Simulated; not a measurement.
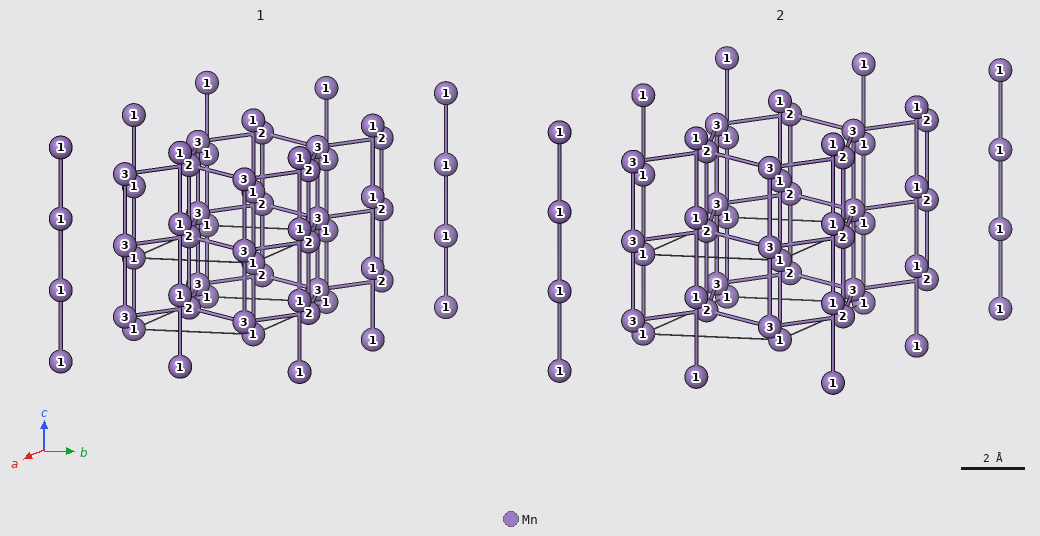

Two geometries of crystalline Mn (built on the omega_191 type) (coarse preliminary run), drawn at one scale. One is the start of a relaxation, the other its converged end. A ball-and-stick model of the cell of the calculation, repeated 2 × 2 × 3 with one cell outlined, seen from a free direction.

Theory: DFT PBEsol, scalar-relativistic, plane waves, PAW. (plane-wave cutoff 420 eV; k-point mesh 6 × 6 × 6; occupations gaussian; smearing width 0.1 eV; collinear spin; cell and atoms relaxed; force threshold 0.04 eV/Å; at most 70 steps)

**Which geometry has the lower energy?**

Structure 1 is the relaxed one. Case: omega type (P6/mmm, No. 191). The energy falls by 814 meV per atom in 6 accepted moves (8 points after the start). All forces vanish by symmetry, so only the cell relaxes. Pressure: −18.24 GPa at the start and 0.00 GPa at the end. The SCF was repeated twice at an unchanged geometry on a basis and grid sized afresh for the cell, which shifted the energy by 0.8 meV per atom at most. The atoms keep their places relative to the cell (all moves are under 0.005 Å). The volume changes by −31.5 %, with a = b 4.405 → 3.850 Å (−12.6 %), c 2.701 → 2.423 Å (−10.3 %). Among the contacts that change: Mn1–Mn2 2.880 → 2.532 Å, Mn2–Mn3 2.543 → 2.223 Å, Mn1–Mn1 2.701 → 2.423 Å. The space group stays P6/mmm (No. 191). The program noted that the starting moments weren't kept. The run may lie on a higher electronic state than the lowest, so the end point isn't shown to be the ground-state structure.

Limits of the set-up: the k-point mesh is coarse for a cell with partly filled bands.

Time and hardware: the PBEsol cell relaxation behind this (3 atoms in its input) took 81 s on one thread (processor not recorded). The program was a development build.
